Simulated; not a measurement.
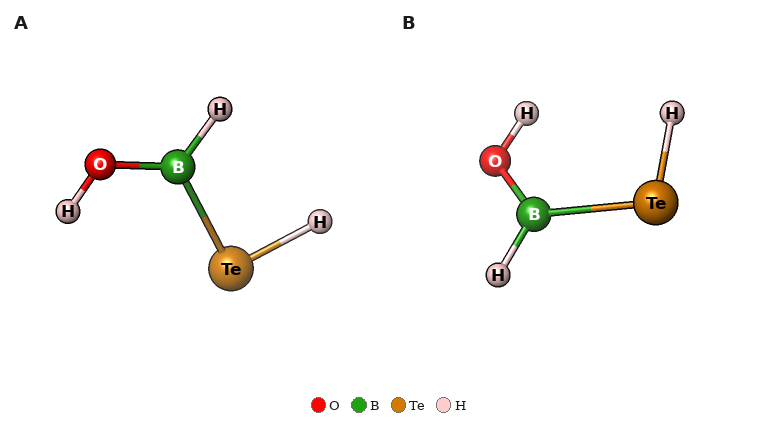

2 stationary structures of one formula. Geometries: PBE-D4/def2-SVP. Electronic energies: PBE-D4/def2-SVP, without zero-point energy. No frequency run is at hand to confirm each as a minimum.

Question: Rank them by energy, lowest first.

Answer: B is lowest (Cs); A lies 4.0 kJ/mol above it (Cs).

Time and hardware: of two timed runs behind this (inputs of 6 atoms), the shorter took 8.5 s of wall time and the longer 43 s, on 2 threads of Arm Neoverse V2. The hosts were shared with other jobs. The program was a development build.
